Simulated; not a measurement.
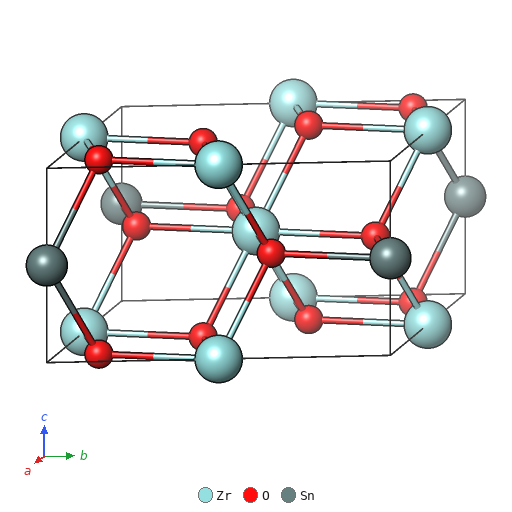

System: Zr₃SnO₈, space group Cmmm (No. 65) (cell built by us, not taken from a database). The picture shows the cell.

Starting cell:
```yaml
crystal:
  lattice:
    - [3.61299, -5.07203, 0.00000]
    - [3.61299, 5.07203, 0.00000]
    - [0.00000, 0.00000, 3.55937]
  atoms:
    - { symbol: Zr, position: [0.00000, 0.50000, 0.00000] }
    - { symbol: O, position: [0.37391, 0.12486, 0.50000] }
    - { symbol: O, position: [0.12486, 0.37391, 0.50000] }
    - { symbol: Zr, position: [0.50000, 0.50000, 0.50000] }
    - { symbol: O, position: [0.87559, 0.12441, 0.00000] }
    - { symbol: O, position: [0.62629, 0.37371, 0.00000] }
    - { symbol: Sn, position: [0.00000, 0.00000, 0.50000] }
    - { symbol: O, position: [0.37371, 0.62629, 0.00000] }
    - { symbol: O, position: [0.12441, 0.87559, 0.00000] }
    - { symbol: Zr, position: [0.50000, 0.00000, 0.00000] }
    - { symbol: O, position: [0.87514, 0.62609, 0.50000] }
    - { symbol: O, position: [0.62609, 0.87514, 0.50000] }
```

Calculation: Born effective charges by linear response at the zone centre, in units of the proton charge, Cartesian axes of the given cell; DFT, PBEsol, plane waves, PAW. Level: PBEsol, no spin polarisation.

periodic directions 3; potentials PAW; wave cutoff 420 eV; k mesh 4×4×6.

Describe the result: the mean Born effective charge of each atom. The cases: Zr 1; O 1; O 2; Zr 2; O 3; O 4; Sn; O 5; O 6; Zr 3; O 7; O 8.

Zr 1, Zr 2 and Zr 3 share the largest size, 5.73 e, and the charges add up to 0.00 e. O 3 and O 6 are equally anisotropic; for O 3: its diagonal components run from −2.88 to −2.21 e. The Born charge xx, in e, is 5.681 for Zr 1, −2.572 for O 1, −2.572 for O 2, 5.564 for Zr 2, −2.876 for O 3, −2.796 for O 4, 4.706 for Sn, −2.796 for O 5, −2.876 for O 6, 5.681 for Zr 3, −2.572 for O 7 and −2.572 for O 8. The Born charge zz, in e, is 5.824 for Zr 1, −2.899 for O 1, −2.899 for O 2, 5.771 for Zr 2, −2.215 for O 3, −2.975 for O 4, 4.556 for Sn, −2.975 for O 5, −2.215 for O 6, 5.824 for Zr 3, −2.899 for O 7 and −2.899 for O 8.

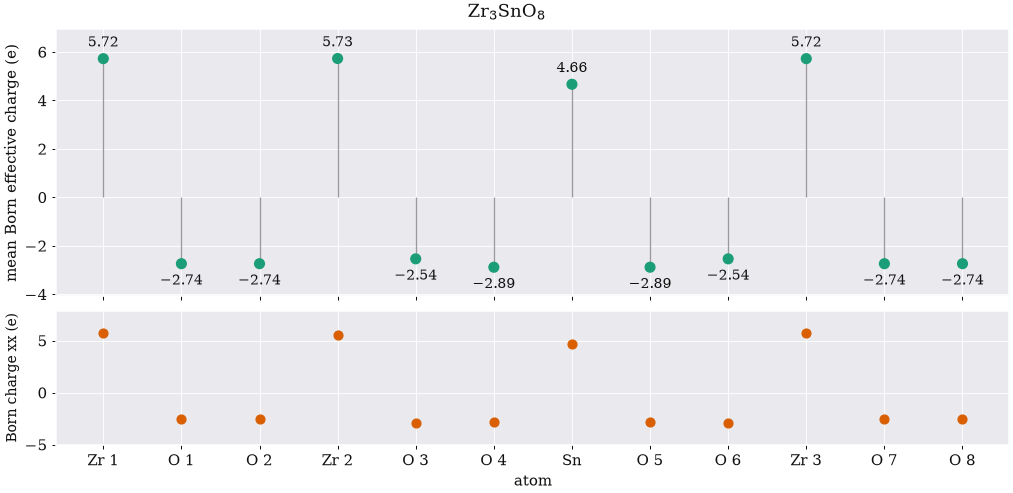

Limits of the calculation: empty bands loosely converged; reference bands not vouched for.

Timing: the PBEsol phonon run behind this took 44 s of wall time on one NVIDIA H100 GPU, with 2 threads of AMD EPYC 7R13 (Zen 3). The host was shared, and the program was a development build.
